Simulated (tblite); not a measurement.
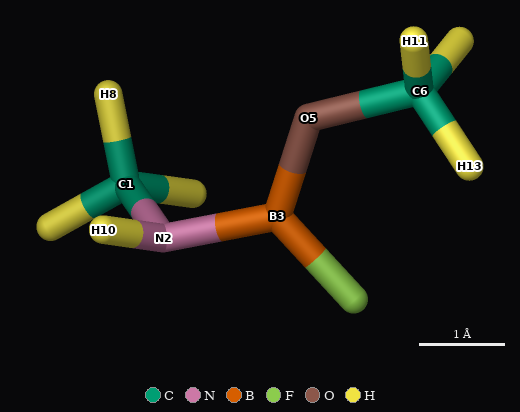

The input geometry (stick view, seen at a tilt; atoms are numbered from 1 in the order of the input). Bond lengths as drawn: B–F 1.35 Å, B–N 1.45 Å, B–O 1.33 Å, C–H 1.09 to 1.10 Å, C–N 1.46 Å, C–O 1.42 Å and H–N 1.01 Å.

## C$_{2}$H$_{7}$BFNO: saddle-point search

System: C$_{2}$H$_{7}$BFNO, SMILES CNB(F)OC.
Method: GFN2-xTB saddle search (eigenvector following) and harmonic vibrations, gas phase (tblite 0.8.0).

Input file:
```
{"job": {"xc": "GFN2-xTB", "basis": "xTB", "kind": "saddle"}, "charge": 0, "multiplicity": 1}
C      2.022436    -0.092941     0.832211
N      1.271547    -0.774975    -0.214936
B     -0.174266    -0.627570    -0.227990
F     -0.922833    -1.678209     0.153698
O     -0.780579     0.504215    -0.583417
C     -2.179447     0.718515    -0.553020
H      1.520088    -0.255641     1.783626
H      2.104684     0.989198     0.665504
H      3.024244    -0.519476     0.888430
H      1.715758    -0.624934    -1.109928
H     -2.445770     1.309039    -1.430031
H     -2.429238     1.278066     0.351067
H     -2.726624    -0.225288    -0.555214
```

The first line tells a small driver script what to run in tblite; the rest is the geometry in Å.

Machine: 1 CPU thread, shared host.

Launch command:
```bash
OMP_NUM_THREADS=1 python <driver script> task.json out
```

What the program printed:
```
step      E/eV     max force
  0    -568.57903   0.0500
  1    -568.57868   0.1470
  2    -568.57879   0.0435
  3    -568.57953   0.0586
  4    -568.58022   0.0864
  5    -568.58072   0.0808
  6    -568.58135   0.0192
  7    -568.58144   0.0435
  8    -568.58151   0.0217
  9    -568.58154   0.0022
lowest wavenumbers (cm-1): -185.7 84.7 125.8 152.9 214.5 246.1
```

Trajectory as extended XYZ (Å, eV, eV/Å), 10 frames, from step=0 to step=9:
```
13
Properties=species:S:1:pos:R:3:forces:R:3 step=0 energy=-568.57903
C     2.0224   -0.0929    0.8322    0.0020  -0.0080   0.0020
N     1.2715   -0.7750   -0.2149   -0.0010   0.0000   0.0030
B    -0.1743   -0.6276   -0.2280   -0.0040   0.0000   0.0120
F    -0.9228   -1.6782    0.1537   -0.0090   0.0110   0.0360
O    -0.7806    0.5042   -0.5834    0.0020  -0.0060  -0.0100
C    -2.1794    0.7185   -0.5530    0.0030  -0.0030  -0.0090
H     1.5201   -0.2556    1.7836    0.0110  -0.0230   0.0030
H     2.1047    0.9892    0.6655   -0.0050  -0.0080   0.0140
H     3.0242   -0.5195    0.8884    0.0050  -0.0020  -0.0150
H     1.7158   -0.6249   -1.1099   -0.0130   0.0470  -0.0110
H    -2.4458    1.3090   -1.4300    0.0030  -0.0090  -0.0130
H    -2.4292    1.2781    0.3511    0.0040   0.0030  -0.0110
H    -2.7266   -0.2253   -0.5552    0.0020  -0.0020  -0.0020
13
Properties=species:S:1:pos:R:3:forces:R:3 step=1 energy=-568.57868
C     2.0202   -0.0894    0.8348    0.0500   0.0110   0.0650
N     1.2664   -0.7940   -0.1950   -0.0030   0.0120   0.0060
B    -0.1811   -0.6428   -0.2210   -0.0420  -0.0260   0.0080
F    -0.9421   -1.7155    0.0744    0.0520   0.0960  -0.0170
O    -0.7721    0.5123   -0.5246   -0.0250  -0.0480   0.0140
C    -2.1705    0.7323   -0.5463   -0.0310   0.0490  -0.0010
H     1.5777   -0.3216    1.8061    0.0690   0.0340  -0.1070
H     2.0190    1.0043    0.7015    0.0040  -0.1200   0.0340
H     3.0540   -0.4483    0.8247   -0.1370   0.0530   0.0050
H     1.7015   -0.6466   -1.0958   -0.0070   0.0070  -0.0010
H    -2.4147    1.2551   -1.4762    0.0250  -0.0610   0.0950
H    -2.4377    1.3642    0.3077    0.0300  -0.0640  -0.0970
H    -2.7205   -0.2100   -0.4903    0.0140   0.0570  -0.0030
13
Properties=species:S:1:pos:R:3:forces:R:3 step=2 energy=-568.57879
C     2.0234   -0.0910    0.8330   -0.0120  -0.0110  -0.0150
N     1.2691   -0.7798   -0.2069   -0.0020  -0.0020   0.0000
B    -0.1772   -0.6320   -0.2252    0.0030   0.0040   0.0070
F    -0.9298   -1.6928    0.1171   -0.0100  -0.0030   0.0260
O    -0.7787    0.5090   -0.5566    0.0040   0.0010  -0.0090
C    -2.1776    0.7225   -0.5492    0.0080  -0.0090  -0.0050
H     1.5392   -0.2686    1.7901   -0.0100  -0.0270   0.0300
H     2.0863    0.9925    0.6738   -0.0060   0.0270   0.0030
H     3.0314   -0.5016    0.8709    0.0390  -0.0150  -0.0120
H     1.7094   -0.6319   -1.1045   -0.0070   0.0290  -0.0070
H    -2.4339    1.2878   -1.4451   -0.0030   0.0040  -0.0270
H    -2.4371    1.3067    0.3353   -0.0020   0.0160   0.0090
H    -2.7244   -0.2210   -0.5327   -0.0030  -0.0130   0.0010
13
Properties=species:S:1:pos:R:3:forces:R:3 step=3 energy=-568.57953
C     2.0241   -0.0887    0.8346    0.0190   0.0010   0.0270
N     1.2654   -0.7894   -0.1939   -0.0030   0.0040   0.0020
B    -0.1816   -0.6386   -0.2201   -0.0210  -0.0150   0.0050
F    -0.9411   -1.7125    0.0694    0.0280   0.0510  -0.0070
O    -0.7753    0.5155   -0.5199   -0.0140  -0.0250   0.0050
C    -2.1742    0.7300   -0.5456   -0.0100   0.0240  -0.0020
H     1.5745   -0.3039    1.8037    0.0290   0.0070  -0.0430
H     2.0423    1.0013    0.6933   -0.0030  -0.0440   0.0170
H     3.0494   -0.4637    0.8338   -0.0520   0.0240  -0.0020
H     1.7010   -0.6477   -1.0952   -0.0040   0.0050   0.0000
H    -2.4160    1.2577   -1.4709    0.0120  -0.0290   0.0390
H    -2.4471    1.3531    0.3103    0.0150  -0.0250  -0.0440
H    -2.7214   -0.2132   -0.4994    0.0040   0.0210   0.0020
13
Properties=species:S:1:pos:R:3:forces:R:3 step=4 energy=-568.58022
C     2.0164   -0.0893    0.8369    0.0260   0.0210   0.0370
N     1.2664   -0.7961   -0.1937    0.0010   0.0070   0.0010
B    -0.1808   -0.6452   -0.2266    0.0020   0.0050   0.0010
F    -0.9418   -1.7210    0.0418   -0.0050  -0.0060   0.0000
O    -0.7711    0.5137   -0.5112    0.0110   0.0040   0.0040
C    -2.1675    0.7353   -0.5413   -0.0550   0.0150   0.0050
H     1.5893   -0.3423    1.8080    0.0380   0.0210  -0.0560
H     1.9931    1.0048    0.7199    0.0060  -0.0820   0.0150
H     3.0542   -0.4279    0.8117   -0.0700   0.0300   0.0080
H     1.7038   -0.6519   -1.0936    0.0010   0.0020  -0.0050
H    -2.4103    1.2227   -1.4895    0.0060  -0.0410   0.0670
H    -2.4303    1.3999    0.2874    0.0140  -0.0500  -0.0690
H    -2.7213   -0.2028   -0.4496    0.0260   0.0720  -0.0080
13
Properties=species:S:1:pos:R:3:forces:R:3 step=5 energy=-568.58072
C     2.0181   -0.0931    0.8392   -0.0190  -0.0070  -0.0110
N     1.2674   -0.7890   -0.1981   -0.0070  -0.0070  -0.0030
B    -0.1798   -0.6419   -0.2295   -0.0110  -0.0040  -0.0010
F    -0.9385   -1.7224    0.0315    0.0100   0.0220  -0.0010
O    -0.7727    0.5174   -0.5074   -0.0060  -0.0090  -0.0010
C    -2.1703    0.7346   -0.5398   -0.0400   0.0230   0.0000
H     1.5873   -0.3432    1.8059   -0.0160  -0.0170   0.0250
H     2.0055    0.9977    0.7267   -0.0040   0.0390  -0.0060
H     3.0498   -0.4388    0.8183    0.0480  -0.0150  -0.0030
H     1.7042   -0.6354   -1.0969    0.0010   0.0030  -0.0010
H    -2.4185    1.1992   -1.4981    0.0160  -0.0370   0.0700
H    -2.4315    1.4172    0.2743    0.0100  -0.0470  -0.0630
H    -2.7210   -0.2022   -0.4260    0.0190   0.0570  -0.0050
13
Properties=species:S:1:pos:R:3:forces:R:3 step=6 energy=-568.58135
C     2.0153   -0.0945    0.8411    0.0060   0.0040   0.0090
N     1.2674   -0.7932   -0.1966    0.0000   0.0020   0.0000
B    -0.1801   -0.6442   -0.2314   -0.0010  -0.0010   0.0000
F    -0.9409   -1.7259    0.0145    0.0020   0.0030  -0.0020
O    -0.7704    0.5187   -0.4985   -0.0010  -0.0010   0.0010
C    -2.1673    0.7383   -0.5381   -0.0080   0.0040   0.0010
H     1.6037   -0.3734    1.8100    0.0080   0.0060  -0.0150
H     1.9726    0.9992    0.7468    0.0030  -0.0180   0.0030
H     3.0569   -0.4133    0.7996   -0.0180   0.0060   0.0030
H     1.7044   -0.6387   -1.0952    0.0000   0.0010   0.0000
H    -2.4142    1.1726   -1.5087    0.0020  -0.0080   0.0130
H    -2.4263    1.4456    0.2525    0.0030  -0.0090  -0.0130
H    -2.7211   -0.1912   -0.3961    0.0040   0.0120  -0.0010
13
Properties=species:S:1:pos:R:3:forces:R:3 step=7 energy=-568.58144
C     2.0147   -0.0979    0.8434   -0.0070  -0.0020  -0.0050
N     1.2697   -0.7867   -0.2029    0.0000   0.0000   0.0000
B    -0.1779   -0.6414   -0.2386   -0.0030   0.0000   0.0000
F    -0.9358   -1.7277   -0.0033    0.0020   0.0050  -0.0010
O    -0.7717    0.5223   -0.4948   -0.0020  -0.0030   0.0000
C    -2.1691    0.7380   -0.5341   -0.0240   0.0080  -0.0020
H     1.5948   -0.3776    1.8076   -0.0050  -0.0040   0.0070
H     1.9806    0.9956    0.7541   -0.0020   0.0090  -0.0020
H     3.0535   -0.4235    0.8084    0.0140  -0.0050  -0.0010
H     1.7089   -0.6242   -1.0989    0.0000   0.0000   0.0020
H    -2.4230    1.1414   -1.5172    0.0060  -0.0160   0.0400
H    -2.4239    1.4700    0.2361    0.0050  -0.0280  -0.0310
H    -2.7207   -0.1884   -0.3600    0.0150   0.0350  -0.0060
13
Properties=species:S:1:pos:R:3:forces:R:3 step=8 energy=-568.58151
C     2.0145   -0.0981    0.8437    0.0000   0.0000   0.0000
N     1.2697   -0.7870   -0.2029    0.0010   0.0010   0.0000
B    -0.1779   -0.6414   -0.2390   -0.0010   0.0000   0.0000
F    -0.9360   -1.7278   -0.0054    0.0010   0.0030  -0.0010
O    -0.7714    0.5227   -0.4940   -0.0010  -0.0020   0.0000
C    -2.1689    0.7383   -0.5338   -0.0120   0.0030  -0.0010
H     1.5960   -0.3807    1.8081    0.0000   0.0000  -0.0020
H     1.9777    0.9957    0.7560    0.0000  -0.0020   0.0000
H     3.0544   -0.4215    0.8069   -0.0010   0.0000   0.0000
H     1.7090   -0.6241   -1.0988   -0.0010   0.0000   0.0020
H    -2.4232    1.1378   -1.5177    0.0030  -0.0080   0.0200
H    -2.4233    1.4728    0.2331    0.0020  -0.0130  -0.0150
H    -2.7204   -0.1868   -0.3563    0.0080   0.0180  -0.0030
13
Properties=species:S:1:pos:R:3:forces:R:3 step=9 energy=-568.58154
C     2.0144   -0.0984    0.8439    0.0000   0.0000   0.0000
N     1.2699   -0.7864   -0.2034    0.0000   0.0000   0.0000
B    -0.1777   -0.6410   -0.2397    0.0000   0.0000   0.0000
F    -0.9356   -1.7277   -0.0072    0.0000   0.0000   0.0000
O    -0.7715    0.5231   -0.4937    0.0000   0.0000   0.0000
C    -2.1691    0.7382   -0.5334   -0.0010   0.0000   0.0000
H     1.5950   -0.3810    1.8078    0.0000   0.0000   0.0000
H     1.9785    0.9954    0.7565    0.0000   0.0000   0.0000
H     3.0541   -0.4226    0.8078    0.0000   0.0000   0.0000
H     1.7095   -0.6228   -1.0990    0.0000   0.0000   0.0000
H    -2.4241    1.1346   -1.5177    0.0000  -0.0010   0.0020
H    -2.4233    1.4744    0.2311    0.0000  -0.0010  -0.0010
H    -2.7201   -0.1859   -0.3531    0.0010   0.0020   0.0000
```

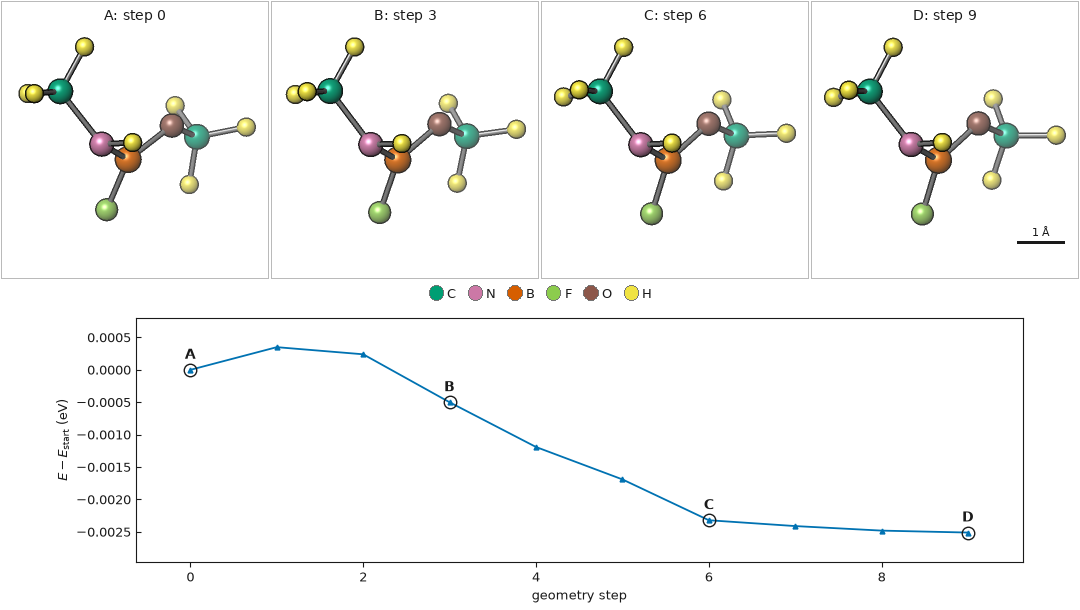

Frames of the saddle-point search (ball-and-stick view, seen at a tilt) above the curves, on which the letters mark them (steps are counted from 0).

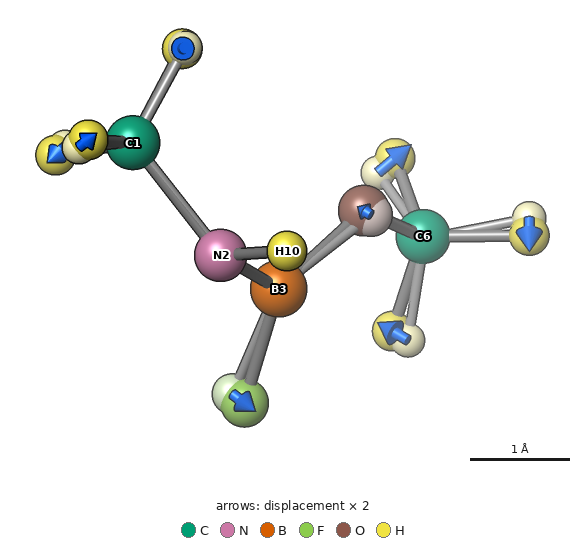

Start (faint) and end (solid) with the displacements as blue arrows, magnified 2 times (ball-and-stick view, seen at a tilt). The two geometries are laid on each other by the best rigid fit. The largest move after the best rigid fit is that of H12, 0.23 Å. By element the largest moves are H 0.23 Å, F 0.17 Å, O 0.09 Å, C 0.03 Å, B 0.02 Å, N 0.02 Å. After 9 geometry steps the energy has fallen by 0.003 eV. Largest force component: 0.047 eV/Å at the start, 0.002 eV/Å at the end. (Atoms are counted from 1 in the order of the input.)

Key numbers:

| quantity | value |
| --- | --- |
| outcome | converged |
| total energy | −568.5815 eV |
| point group | C1 |
| wall time | 2 s |
| peak memory | 0.19 GiB |

Hardware used: one thread of Intel Xeon Platinum 8488C. The machine was shared with other jobs.
